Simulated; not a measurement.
**Li3Fe: a trial structure relaxed**

Aim: relax Li3Fe from this start, Ni3Sn (D0_19) type (P6_3/mmc, No. 194), and see where it ends.

Method: DFT PBE, scalar-relativistic, plane waves, PAW.

1 further run of the same task is left out (it didn't finish).

## Step 1: The starting structure

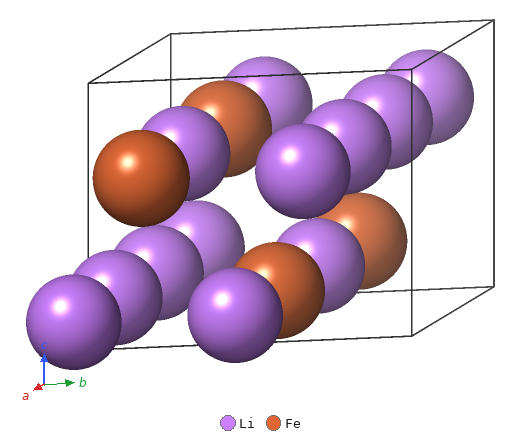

The starting structure, seen slightly off an axis (lithium purple, iron orange). 2×1×1 cells are drawn.

As a file:

```
Li Fe
1.0
     5.16604    0.00000    0.00000
    -2.58302    4.47392    0.00000
     0.00000    0.00000    4.14654
Li Fe
6 2
Direct
  0.83300 0.66600 0.25000
  0.16700 0.83300 0.75000
  0.33400 0.16700 0.25000
  0.16700 0.33400 0.75000
  0.83300 0.16700 0.25000
  0.66600 0.83300 0.75000
  0.33333 0.66667 0.25000
  0.66667 0.33333 0.75000
```

## Step 2: Quick check of gap, pressure and forces

Input file input.yaml:

```yaml
crystal:
  lattice:
    - [5.1660365196, 0.0, 0.0]
    - [-2.5830182598, 4.4739188629, 0.0]
    - [0.0, 0.0, 4.1465413867]
  atoms:
    - { symbol: Li, position: [0.833, 0.666, 0.25] }
    - { symbol: Li, position: [0.167, 0.833, 0.75] }
    - { symbol: Li, position: [0.334, 0.167, 0.25] }
    - { symbol: Li, position: [0.167, 0.334, 0.75] }
    - { symbol: Li, position: [0.833, 0.167, 0.25] }
    - { symbol: Li, position: [0.666, 0.833, 0.75] }
    - { symbol: Fe, position: [0.3333333333, 0.6666666667, 0.25], spin: 4.0 }
    - { symbol: Fe, position: [0.6666666667, 0.3333333333, 0.75], spin: 4.0 }
basis:
  ecutwfc: 420
kpoints:
  mp_grid: { grid: [6, 6, 4] }
hamiltonian:
  xc: pbe
scf:
  occupations: { method: gaussian, width: 0.1 }
  lower_state_search: "off"
output:
  forces: true
  stress: true
  eigenvalues: true
  populations: true
magnetization:
  spin_polarized: true
```

Started as:

```bash
> dft run input.yaml --threads 1 --pin off --max-ram 2560MiB --backend cpu --events-out ev --progress --plain --runs-dir out
```

Standard output, cut to the lines that bear on the results:

```text
Warning: RAYON_NUM_THREADS=1 ignored (pool sized by the plan → 1); use --threads N
[...]
Pseudopotentials: kind: paw
Pseudopotential: Li, paw, valence charge 3, recommended cutoff 420 eV (normal), Li.paw
Pseudopotential: Fe, paw, valence charge 16, recommended cutoff 420 eV (normal), Fe.paw
Functional definition: PBE
[...]
Crystal: 8 atoms, lattice volume = 95.837 Å³
Basis set: ecut = 420 eV, 1867 PW (Γ), exchange–correlation on 72×72×60 points (8 copies of the dense FFT grid, shifted against one another)
Bands: 37, of which v1, the nominal top of the filled ones, is band 25 counted from 1 (24 counted from 0)
Symmetry: 24 space group operations
Space group: P63/mmc (ITA 194), of the structure as read, at distance tolerance 4.6e-5 Å
Magnetic group: BNS 194.263 (UNI 1493), of the structure as read, at distance tolerance 4.6e-5 Å
k-points: 21 of 144
[...]
Starting moments: Σ|m| = 8 μB on 2 of 8 sites
[...]
SCF iter   1: F=—  HF=-10185.237703 eV  |F-HF|=—  |Δ(HF+E_count)|=         —  Δρ=5.14e-2 (↑5.14e-2 ↓1.44e-2)  dr2=4.56e0  dr2_m=4.75e-1  M=6.598 μB ∫|m|=7.232 μB  β_m=0.30  ethr=3.10e-3  ⟨swp⟩=8.4  Hψ=6692  notcnv=0  defer=11
[...]
spin=Collinear: Kerker preconditioning applied to the charge; magnetization (m = ρ↑ − ρ↓) channel mixes plain (no charge-response kernel on spin).
[...]
SCF converged after 12 iterations
Magnetization: 4.2747 μB (27.1373 up, 22.8627 down)
Absolute magnetization: 6.1903 μB (∫|ρ↑−ρ↓|, with the PAW one-centre terms)
Spin contamination: 0.6687 ħ² per cell (⟨S²⟩ above its minimum at these occupations)
[...]
Free energy (F): -10185.130742 eV
[...]
E sigma→0 (E₀):  -10185.110944 eV
Entropy (-TS):   -0.039595 eV (-4.949 meV/atom)
Fermi energy:    6.488021 eV
[...]
--- Forces (eV/Å), atoms counted from 1 ---
  atom   1  Li     0.00000000    -0.19863129    -0.00000000
  atom   2  Li     0.17201974    -0.09931564     0.00000000
  atom   3  Li     0.17201974     0.09931564    -0.00000000
  atom   4  Li    -0.00000000     0.19863129     0.00000000
  atom   5  Li    -0.17201974     0.09931564    -0.00000000
  atom   6  Li    -0.17201974    -0.09931564     0.00000000
  atom   7  Fe     0.00000000     0.00000000     0.00000000
  atom   8  Fe     0.00000000    -0.00000000    -0.00000000
[...]
--- Stress (GPa, compression-positive) ---
        9.252953       0.000000       0.000000
        0.000000       9.252953       0.000000
        0.000000       0.000000      11.398334
  P = ⅓ Tr σ = 9.9681 GPa (99.681 kbar)
--- Band table (eV; the first three rows and the last of 42) ---
[...]
--- Löwdin populations: 8 sites ---
  site symbol       q [e]    m [muB]
     0     Li      2.8061    -0.1026
     1     Li      2.8061    -0.1026
     2     Li      2.8061    -0.1026
     3     Li      2.8061    -0.1026
     4     Li      2.8061    -0.1026
     5     Li      2.8061    -0.1026
     6     Fe     16.0726     2.6710
     7     Fe     16.0726     2.6710
  spilling = 0.020357 (of n_electrons = 50.000000)
```

Run time: 11 s. Hardware: 1 thread of Arm Neoverse V2, shared host; peak memory 0.42 GiB.

By site:

| atom | moment in the atom's sphere (μB) | Löwdin electrons |
| --- | --- | --- |
| Li1 | -0.08 | 2.81 |
| Li2 | -0.08 | 2.81 |
| Li3 | -0.08 | 2.81 |
| Li4 | -0.08 | 2.81 |
| Li5 | -0.08 | 2.81 |
| Li6 | -0.08 | 2.81 |
| Fe7 | 2.56 | 16.07 |
| Fe8 | 2.56 | 16.07 |

The Löwdin counts miss 1.02 of the 50 electrons, which the atomic orbitals do not span, so they are no charges.

Read-out: pressure 10.0 GPa, largest force 0.20 eV/Å, gap on this mesh none (metal). Stress or forces are large, so a loose relaxation on a coarse mesh comes first.

## Step 3: Rough relaxation on the coarse mesh

input.yaml: that of step 2 with these lines changed.

```diff
@@ -12,4 +12,4 @@
     - { symbol: Li, position: [0.666, 0.833, 0.75] }
-    - { symbol: Fe, position: [0.3333333333, 0.6666666667, 0.25], spin: 4.0 }
-    - { symbol: Fe, position: [0.6666666667, 0.3333333333, 0.75], spin: 4.0 }
+    - { symbol: Fe, position: [0.3333333333, 0.6666666667, 0.25], spin: 2.81 }
+    - { symbol: Fe, position: [0.6666666667, 0.3333333333, 0.75], spin: 2.81 }
 basis:
@@ -30 +30,6 @@
   spin_polarized: true
+relax:
+  adjacent_minimum: "off"
+  f_tol: 0.04
+  max_steps: 70
+  cell: { stress_tol: 0.4 }
```

Started as:

```bash
> dft run input.yaml --threads 1 --pin off --max-ram 2560MiB --backend cpu --events-out ev --progress --plain --runs-dir out
```

Standard output:

```text
Warning: RAYON_NUM_THREADS=1 ignored (pool sized by the plan → 1); use --threads N
Engine: dft, aarch64-unknown-linux-gnu
Pseudopotentials: kind: paw
Pseudopotential: Li, paw, valence charge 3, recommended cutoff 420 eV (normal), Li.paw
Pseudopotential: Fe, paw, valence charge 16, recommended cutoff 420 eV (normal), Fe.paw
Functional definition: PBE
  parameter kappa = 0.804
  parameter beta = 0.06672455060314922
  exchange = pbe_x(kappa = kappa, mu = beta*pi^2/3)
  correlation = pbe_c(beta = beta)
Crystal: 8 atoms, lattice volume = 95.837 Å³
Basis set: ecut = 420 eV, 1867 PW (Γ), exchange–correlation on 72×72×60 points (8 copies of the dense FFT grid, shifted against one another)
Bands: 36, of which v1, the nominal top of the filled ones, is band 25 counted from 1 (24 counted from 0)
Symmetry: 24 space group operations
Space group: P63/mmc (ITA 194), of the structure as read, at distance tolerance 4.6e-5 Å
Magnetic group: BNS 194.263 (UNI 1493), of the structure as read, at distance tolerance 4.6e-5 Å
k-points: 21 of 144
Non-local potential: Li, projectors of the file, l = 0: 3, l = 1: 2, l = 2: 1
Non-local potential: Fe, projectors of the file, l = 0: 3, l = 1: 2, l = 2: 3, l = 3: 1
PAW form: soft (Blöchl's): semilocal exchange-correlation on the pseudo side does not see the compensation charge
PAW one-centre angular grid: Li, 110 points (default); XC on 64 Gauss nodes
PAW one-centre angular grid: Fe, 590 points (default); XC on 64 Gauss nodes
Initial density: superposition of atomic densities (chi_scale 0.1, normalization cell, long waves kept (reshape's long-wave potential 0.00 eV rms))
Starting moments: Σ|m| = 5.62 μB on 2 of 8 sites
Initial wavefunctions: pseudopotential atomic-orbital guess
Functional: x = pbe(κ = 0.804, μ = 0.2195149727645171), c = pbe(β = 0.06672455060314922)
iter 1 solved again at ethr=1.43e-3 eV; its pass at ethr=3.10e-3 eV (dr2=7.16e-1 eV) is discarded
SCF iter   1: F=—  HF=-10185.080902 eV  |F-HF|=—  |Δ(HF+E_count)|=         —  Δρ=1.73e-2 (↑1.32e-2 ↓1.73e-2)  dr2=7.24e-1  dr2_m=7.18e-2  M=5.036 μB ∫|m|=5.817 μB  β_m=1.00  ethr=1.43e-3  ⟨swp⟩=1.0  Hψ=8122  notcnv=0
preconditioner: auto → Kerker (q_TF=auto, 2.448 Å⁻¹)  [metal: Δε(μ)=0.022 eV  Ē_g=5.225 eV  σ=0.100 eV  W_gap=0.12  n_scr=26 (ndim 8)  ℏωp=17.8 eV  f_vac=0.000  D(μ)=10.05/eV (n_scr^D=136)]
spin=Collinear: Kerker preconditioning applied to the charge; magnetization (m = ρ↑ − ρ↓) channel mixes plain (no charge-response kernel on spin).
SCF iter   2: F=—  HF=-10185.144569 eV  |F-HF|=—  |Δ(HF+E_count)|=   6.37e-2  Δρ=1.32e-2 (↑7.37e-3 ↓1.32e-2)  dr2=1.60e-1  dr2_m=2.16e-2  M=4.432 μB ∫|m|=5.919 μB  β_m=0.30  ethr=1.43e-3  ⟨swp⟩=2.2  Hψ=2447  notcnv=0
SCF iter   3: F=—  HF=-10185.128140 eV  |F-HF|=—  |Δ(HF+E_count)|=   1.64e-2  Δρ=5.95e-3 (↑4.42e-3 ↓5.95e-3)  dr2=8.24e-2  dr2_m=4.34e-3  M=4.511 μB ∫|m|=6.091 μB  β_m=1.00  ethr=3.20e-4  ⟨swp⟩=2.0  Hψ=2400  notcnv=0  defer=61
SCF iter   4: F=—  HF=-10185.115930 eV  |F-HF|=—  |Δ(HF+E_count)|=   1.22e-2  Δρ=4.53e-3 (↑1.39e-3 ↓4.53e-3)  dr2=2.56e-2  dr2_m=5.00e-3  M=4.302 μB ∫|m|=6.098 μB  β_m=0.30  ethr=1.65e-4  ⟨swp⟩=2.0  Hψ=2349  notcnv=0  defer=110
SCF iter   5: F=—  HF=-10185.123386 eV  |F-HF|=—  |Δ(HF+E_count)|=   7.46e-3  Δρ=3.24e-3 (↑1.13e-3 ↓3.24e-3)  dr2=1.54e-2  dr2_m=2.29e-3  M=4.292 μB ∫|m|=6.109 μB  β_m=0.30  ethr=5.11e-5  ⟨swp⟩=1.0  Hψ=1476  notcnv=0  defer=110
SCF iter   6: F=—  HF=-10185.125370 eV  |F-HF|=—  |Δ(HF+E_count)|=   1.98e-3  Δρ=2.01e-3 (↑1.41e-3 ↓2.01e-3)  dr2=9.60e-3  dr2_m=3.58e-4  M=4.326 μB ∫|m|=6.172 μB  β_m=1.00  ethr=3.08e-5  ⟨swp⟩=2.0  Hψ=1739  notcnv=0  defer=110
SCF iter   7: F=—  HF=-10185.127977 eV  |F-HF|=—  |Δ(HF+E_count)|=   2.61e-3  Δρ=8.47e-4 (↑8.15e-4 ↓8.47e-4)  dr2=2.34e-3  dr2_m=5.33e-5  M=4.294 μB ∫|m|=6.192 μB  β_m=0.30  ethr=1.92e-5  ⟨swp⟩=1.0  Hψ=1446  notcnv=0  defer=112
SCF iter   8: F=—  HF=-10185.129333 eV  |F-HF|=—  |Δ(HF+E_count)|=   1.36e-3  Δρ=5.96e-4 (↑5.96e-4 ↓5.06e-4)  dr2=9.36e-4  dr2_m=4.84e-5  M=4.289 μB ∫|m|=6.191 μB  β_m=0.30  ethr=4.68e-6  ⟨swp⟩=1.0  Hψ=1410  notcnv=0  defer=112
Mixer restart at iter 8: flushing history
spin-set hold released at iteration 8 (site moments contracting): the magnetisation degrees of freedom join the quasi-Newton model from the next iteration; the mixer history was flushed
SCF iter   9: F=—  HF=-10185.130026 eV  |F-HF|=—  |Δ(HF+E_count)|=   6.93e-4  Δρ=3.57e-4 (↑2.52e-4 ↓3.57e-4)  dr2=1.37e-5  dr2_m=7.55e-5  M=4.281 μB ∫|m|=6.185 μB  β_m=0.52  ethr=1.87e-6  ⟨swp⟩=1.5  Hψ=1419  notcnv=0  defer=112
SCF iter  10: F=—  HF=-10185.131052 eV  |F-HF|=—  |Δ(HF+E_count)|=   1.03e-3  Δρ=1.45e-3 (↑8.72e-4 ↓1.45e-3)  dr2=4.71e-3  dr2_m=8.71e-5  M=4.290 μB ∫|m|=6.205 μB  β_m=0.52  ethr=2.74e-8  ⟨swp⟩=2.9  Hψ=2839  notcnv=0  defer=112
SCF iter  11: F=—  HF=-10185.130760 eV  |F-HF|=—  |Δ(HF+E_count)|=   2.92e-4  Δρ=2.00e-4 (↑3.78e-5 ↓2.00e-4)  dr2=2.79e-5  dr2_m=8.91e-6  M=4.275 μB ∫|m|=6.188 μB  β_m=0.76  ethr=2.74e-8  ⟨swp⟩=2.8  Hψ=2686  notcnv=0  defer=112
SCF iter  12: F=—  HF=-10185.130741 eV  |F-HF|=—  |Δ(HF+E_count)|=   1.94e-5  Δρ=9.94e-5 (↑4.23e-5 ↓9.94e-5)  dr2=1.56e-5  dr2_m=1.09e-6  M=4.274 μB ∫|m|=6.189 μB  β_m=0.88  ethr=2.74e-8  ⟨swp⟩=2.0  Hψ=1906  notcnv=0  defer=112
SCF iter  13: F=—  HF=-10185.130742 eV  |F-HF|=—  |Δ(HF+E_count)|=   7.55e-7  Δρ=3.84e-5 (↑8.82e-6 ↓3.84e-5)  dr2=1.80e-6  dr2_m=2.29e-7  M=4.275 μB ∫|m|=6.190 μB  β_m=0.94  ethr=2.74e-8  ⟨swp⟩=2.0  Hψ=1684  notcnv=0  defer=112
SCF iter  14: F=—  HF=-10185.130742 eV  |F-HF|=—  |Δ(HF+E_count)|=   1.78e-7  Δρ=2.90e-5 (↑1.39e-5 ↓2.90e-5)  dr2=1.57e-6  dr2_m=5.75e-8  M=4.275 μB ∫|m|=6.191 μB  β_m=0.82  ethr=3.61e-9  ⟨swp⟩=1.0  Hψ=1363  notcnv=0  defer=112
iter 15 did not close the SCF: its close was put off until two iterations running show no level that it waits for move by more than its bar (scf_convergence_deferred on its scf_iter line)
SCF iter  15: F=-10185.130742 eV  HF=-10185.130742 eV  |F-HF|=8.24e-10  |Δ(HF+E_count)|=   1.48e-7  Δρ=1.04e-6 (↑5.11e-7 ↓1.04e-6)  dr2=9.80e-10  dr2_m=2.89e-10  M=4.275 μB ∫|m|=6.190 μB  β_m=0.91  ethr=2.00e-10  ⟨swp⟩=7.0  Hψ=6151  notcnv=0
iter 16 did not close the SCF: its close was put off until two iterations running show no level that it waits for move by more than its bar (scf_convergence_deferred on its scf_iter line)
SCF iter  16: F=-10185.130742 eV  HF=-10185.130742 eV  |F-HF|=6.49e-10  |Δ(HF+E_count)|=   1.01e-9  Δρ=9.81e-7 (↑2.43e-7 ↓9.81e-7)  dr2=9.74e-10  dr2_m=1.46e-10  M=4.275 μB ∫|m|=6.190 μB  β_m=0.91  ethr=1.96e-12  ⟨swp⟩=1.0  Hψ=4118  notcnv=0
SCF iter  17: F=-10185.130742 eV  HF=-10185.130742 eV  |F-HF|=1.42e-10  |Δ(HF+E_count)|=  6.18e-11  Δρ=2.58e-7 (↑2.51e-7 ↓2.58e-7)  dr2=2.02e-10  dr2_m=8.41e-12  M=4.275 μB ∫|m|=6.190 μB  ethr=1.95e-12  ⟨swp⟩=1.0  Hψ=3294  notcnv=0
SCF 1 converged in 17 iterations: F = -10185.130742 eV  dr2 = 2.02e-10
relax step   1: F+E_penalty+E_count = -10185.13074159 eV  Δ(F+E_penalty+E_count) = +0.000e0 eV  max|allowed force component| = 1.987e-1 eV/Å  Δτ_max = 0.0000 Å  P = +9.968 GPa  Ω = 95.837 Å³  (17 SCF iters, dr2 threshold 1.00e-7 eV, accepted)
[... from here on, the SCF cycles and remarks between the steps are left out ...]
relax step   2: F+E_penalty+E_count = -10185.67112032 eV  Δ(F+E_penalty+E_count) = -5.404e-1 eV  max|allowed force component| = 8.614e-2 eV/Å  Δτ_max = 0.0511 Å  P = +4.183 GPa  Ω = 107.997 Å³  energy of the carried Pulay correction = -1.536e-3 eV  (11 SCF iters, dr2 threshold 8.00e-7 eV, accepted)
relax step   3: F+E_penalty+E_count = -10185.81840550 eV  Δ(F+E_penalty+E_count) = -1.473e-1 eV  max|allowed force component| = 5.183e-3 eV/Å  Δτ_max = 0.0040 Å  P = +0.680 GPa  Ω = 118.048 Å³  energy of the carried Pulay correction = -2.675e-3 eV  (12 SCF iters, dr2 threshold 8.00e-7 eV, accepted)
relax step   4: F+E_penalty+E_count = -10185.82309311 eV  Δ(F+E_penalty+E_count) = -4.688e-3 eV  max|allowed force component| = 2.374e-3 eV/Å  Δτ_max = 0.0014 Å  P = +0.043 GPa  Ω = 120.257 Å³  energy of the carried Pulay correction = -2.912e-3 eV  (8 SCF iters, dr2 threshold 8.00e-7 eV, accepted)
relax step   5: F+E_penalty+E_count = -10185.84767741 eV  Δ(F+E_penalty+E_count) = -2.458e-2 eV  max|allowed force component| = 1.255e-3 eV/Å  Δτ_max = 0.0000 Å  P = +0.553 GPa  Ω = 120.257 Å³  stress off target by 6.54e-1 GPa  SCF on the basis re-selected at this cell (its energy is not comparable with the rows above)  (10 SCF iters)
relax step   6: F+E_penalty+E_count = -10185.85166855 eV  Δ(F+E_penalty+E_count) = -3.991e-3 eV  max|allowed force component| = 1.732e-3 eV/Å  Δτ_max = 0.0010 Å  P = +0.125 GPa  Ω = 122.221 Å³  energy of the carried Pulay correction = -2.415e-4 eV  (6 SCF iters, dr2 threshold 8.00e-7 eV, accepted)
relax step   7: F+E_penalty+E_count = -10185.85187842 eV  Δ(F+E_penalty+E_count) = -2.099e-4 eV  max|allowed force component| = 1.676e-3 eV/Å  Δτ_max = 0.0000 Å  P = +0.121 GPa  Ω = 122.221 Å³  stress off target by 1.66e-1 GPa  SCF on the basis re-selected at this cell (its energy is not comparable with the rows above)  (7 SCF iters)
basis re-selected at this cell: Δ(F+E_penalty+E_count) = -2.099e-4 eV, ΔP = -0.004 GPa vs the last step (what re-selecting the basis moved, of the pressure what is left beyond the Pulay correction that the steps carried, after the strain that the cell walked since its last selection, with what the two solves' SCF thresholds leave and, on support functions, any second-order correction that the steps lacked; it is no measure of the basis error at this ecutwfc). This SCF's stress stands 1.66e-1 GPa from its target on what of the cell is left free (relax.cell.stress_tol is 4.00e-1 GPa) and its largest allowed force component is 1.68e-3 eV/Å (relax.f_tol is 4.00e-2 eV/Å): within both
SCF converged after 7 iterations
Magnetization: 4.9367 μB (27.4683 up, 22.5317 down)
Absolute magnetization: 6.8596 μB (∫|ρ↑−ρ↓|, with the PAW one-centre terms)
Spin contamination: 0.7601 ħ² per cell (⟨S²⟩ above its minimum at these occupations)
Per-site moments (μB) at R_I (Å): [(-0.07346409555641703, 1.1070060171950666), (-0.07346409555641698, 1.1070060171950666), (-0.07346409555641724, 1.1070060171950666), (-0.0734640955564176, 1.1070060171950669), (-0.07346409555641724, 1.1070060171950669), (-0.07346409555641749, 1.1070060171950666), (2.8969692032691405, 1.13720664252588), (2.8969692032691405, 1.1372066425258802)]
Free energy (F): -10185.851878 eV
Harris-Foulkes:  -10185.851878 eV  (|F-HF|=2.10e-9)
Internal energy: -10185.803778 eV  (E = F + TS)
E sigma→0 (E₀):  -10185.827828 eV
Entropy (-TS):   -0.048100 eV (-6.013 meV/atom)
Fermi energy:    4.663145 eV
--- Per-component energies (eV) ---
  E_band       = -1339.831270
  E_kinetic    = 823.408095
  E_local      = -7599.942355  (includes V_loc(G=0)·N_el)
  E_nonlocal   = 255.568066
  E_hartree    = 3124.165811
  E_xc         = -291.887200
  E_vxc        = -375.329480  (∫ρ·V_xc dr)
  E_paw        = -2869.515134  (= ΣΔE_a)
  E_vpaw       = -691.863515  (= ΣTr[D̂ρ^β])
  E_aug_tail   = 0.001766  (compensation charges beyond the density's cutoff)
  E_ewald      = -3627.602828
  E_smearing   = -0.048100  (= −TS)
  E_closure    = 0.000000  (closes the sum)
  Σ components = -10185.851878   (vs F -10185.851878, Δ=0.00e0)
--- Forces (eV/Å), atoms counted from 1 ---
  atom   1  Li     0.00000000    -0.00167632    -0.00000000
  atom   2  Li     0.00145173    -0.00083816     0.00000000
  atom   3  Li     0.00145173     0.00083816    -0.00000000
  atom   4  Li     0.00000000     0.00167632     0.00000000
  atom   5  Li    -0.00145173     0.00083816    -0.00000000
  atom   6  Li    -0.00145173    -0.00083816     0.00000000
  atom   7  Fe     0.00000000     0.00000000     0.00000000
  atom   8  Fe    -0.00000000    -0.00000000    -0.00000000
  max |Σ_I F_I| component: 2.13e-17 eV/Å
--- Stress (GPa, compression-positive) ---
        0.098491      -0.000000       0.000000
       -0.000000       0.098491       0.000000
        0.000000       0.000000       0.165639
  P = ⅓ Tr σ = 0.1209 GPa (1.209 kbar)
--- Band table (eV; the first three rows and the last of 42) ---
  k-point 0 ↑: bands = ["-83.8221", "-83.8221", "-49.8926", "-49.8926", "-49.8919", "-49.8919", "-49.8638", "-49.8632", "-40.9430", "-40.9115", "-40.9061", "-40.9061", "-40.8916", "-40.8916", "-0.1479", "1.8265", "2.0785", "2.1589", "2.1589", "2.2068", "2.2068", "2.2360", "2.2360", "2.4791", "2.4791", "4.6123", "4.7241", "4.7928", "4.7928", "4.9809", "6.6930", "6.6930", "9.3721", "10.5635", "11.0230", "11.0230"]
[... 3 lines left out ...]
--- Relaxed structure (5 steps of the walk, 5 accepted, 2 SCFs on fresh bases) ---
  F+E_penalty+E_count = -10185.85187842 eV   max|allowed force component| = 1.676e-3 eV/Å   (the final SCF, on the basis selected at the relaxed cell)
  cell:  # Å, volume = 122.2208 Å³
    - [5.562869056372336, -1.2320124528007089e-33, 2.8988528301193137e-34]
    - [-2.781434528186168, 4.817585920744812, 1.4624533537950073e-17]
    - [0.0, 1.3554388319262333e-17, 4.5605445059608885]
  atoms:
    - { symbol: Li, position: [0.8274740320495688, 0.6549480640991376, 0.25] }
    - { symbol: Li, position: [0.1725259679504312, 0.8274740320495689, 0.7499999999999999] }
    - { symbol: Li, position: [0.3450519359008624, 0.17252596795043118, 0.25] }
    - { symbol: Li, position: [0.17252596795043118, 0.34505193590086236, 0.7499999999999999] }
    - { symbol: Li, position: [0.827474032049569, 0.17252596795043118, 0.25] }
    - { symbol: Li, position: [0.6549480640991378, 0.8274740320495689, 0.7499999999999999] }
    - { symbol: Fe, position: [0.33333333333333326, 0.6666666666666666, 0.25] }
    - { symbol: Fe, position: [0.6666666666666667, 0.3333333333333333, 0.7499999999999999] }
--- Löwdin populations: 8 sites ---
  site symbol       q [e]    m [muB]
     0     Li      2.8379    -0.0978
     1     Li      2.8379    -0.0978
     2     Li      2.8379    -0.0978
     3     Li      2.8379    -0.0978
     4     Li      2.8379    -0.0978
     5     Li      2.8379    -0.0978
     6     Fe     15.9548     3.0028
     7     Fe     15.9548     3.0028
  spilling = 0.021255 (of n_electrons = 50.000000)
```

Run time: 74 s. Hardware: 1 thread of Arm Neoverse V2, shared host; peak memory 0.48 GiB.

Relaxation path:

| step | E - E(step 1) (eV/cell) | largest force component (eV/Å) | pressure (GPa) | volume (Å³) |
| --- | --- | --- | --- | --- |
| 1 | 0.0000 | 0.1987 | 9.97 | 95.84 |
| 2 | -0.5404 | 0.0861 | 4.18 | 108.00 |
| 3 | -0.6877 | 0.0052 | 0.68 | 118.05 |
| 4 | -0.6924 | 0.0024 | 0.04 | 120.26 |
| 5 | -0.7169 | 0.0013 | 0.55 | 120.26 |
| 6 | -0.7209 | 0.0017 | 0.13 | 122.22 |
| 7 | -0.7211 | 0.0017 | 0.12 | 122.22 |

Step 1 is the start. Steps 5, 7 each repeat the geometry before them on a plane-wave basis chosen anew, so the energy can jump there without any move.

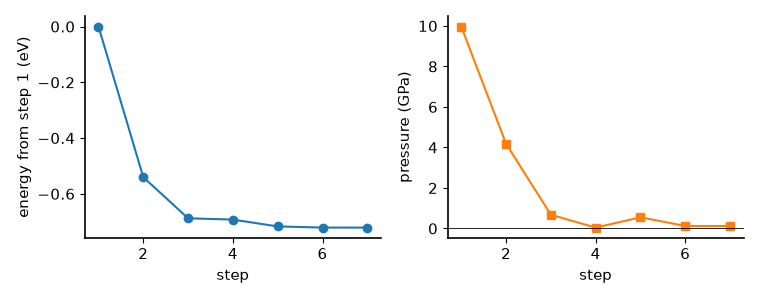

Energy and pressure along the relaxation.

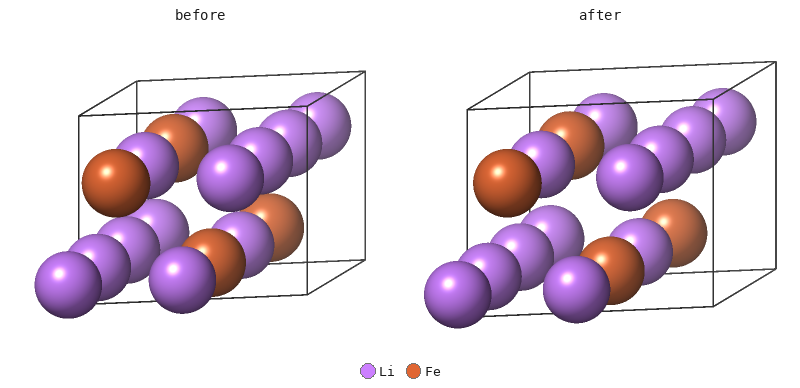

The structure before (left) and after (right) the relaxation, drawn at the same scale.

|  | before | after | change |
| --- | --- | --- | --- |
| a (Å) | 5.166 | 5.563 | +7.7 % |
| b (Å) | 5.166 | 5.563 | +7.7 % |
| c (Å) | 4.147 | 4.561 | +10.0 % |
| volume (Å³/atom) | 11.98 | 15.28 | +27.5 % |
| shortest distance (Å) | 2.552 | 2.684 | +5.2 % |
| space group (0.01 Å) | P6_3/mmc | P6_3/mmc | same |

The run keeps the 24 symmetry operations of the start, so it could not have lowered the symmetry.

By site:

| atom | moment in the atom's sphere (μB) | Löwdin electrons |
| --- | --- | --- |
| Li1 | -0.07 | 2.84 |
| Li2 | -0.07 | 2.84 |
| Li3 | -0.07 | 2.84 |
| Li4 | -0.07 | 2.84 |
| Li5 | -0.07 | 2.84 |
| Li6 | -0.07 | 2.84 |
| Fe7 | 2.90 | 15.95 |
| Fe8 | 2.90 | 15.95 |

The Löwdin counts miss 1.06 of the 50 electrons, which the atomic orbitals do not span, so they are no charges.

(Continued in part 2 of 2.)
